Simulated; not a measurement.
# The potential across Ba/Zr(0001)

A slab of Ba/Zr(0001) between vacuum on both sides (PBE, 6 × 6 k-points in the plane). The curve is the electrostatic potential energy of an electron, averaged over planes parallel to the surface; zero is the Fermi level.

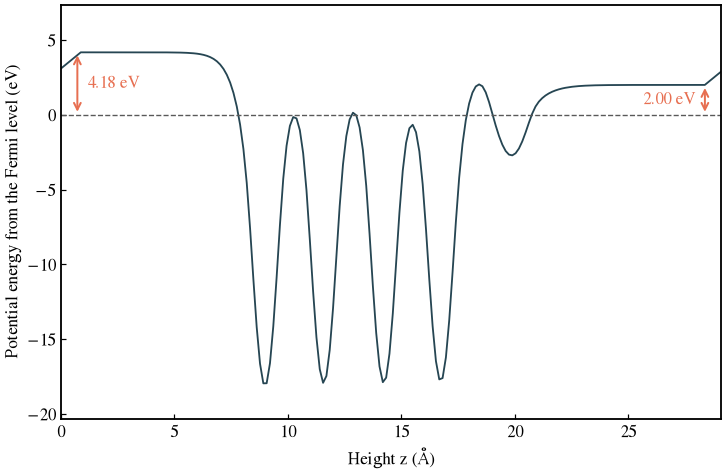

Away from the slab the potential is flat, and its height above the Fermi level is the work function: 2.00 eV on the upper face and 4.18 eV on the lower one. The difference of 2.18 eV is the step that the slab's dipole makes between its two sides. The kink at the cell's edge is the counter-step of the dipole correction. There is one Ba atom to 36.1 Å² of surface. Ba sits on the upper face alone, in fcc hollows; whether it would rather sit elsewhere isn't told here. The lower face is bare. Near the atoms the curve depends on how their cores are smoothed; only its flat parts count here. With so few layers the work function can still change by about a tenth of an eV as the slab grows.

Values given without a source come from calculations.

Run time: 2.7 min on 4 threads of Arm Neoverse V1, shared host (relaxation of atoms and DOS, PBE, BaZr16, 17 atoms, k-mesh 6×6×1, cutoff 420 eV).
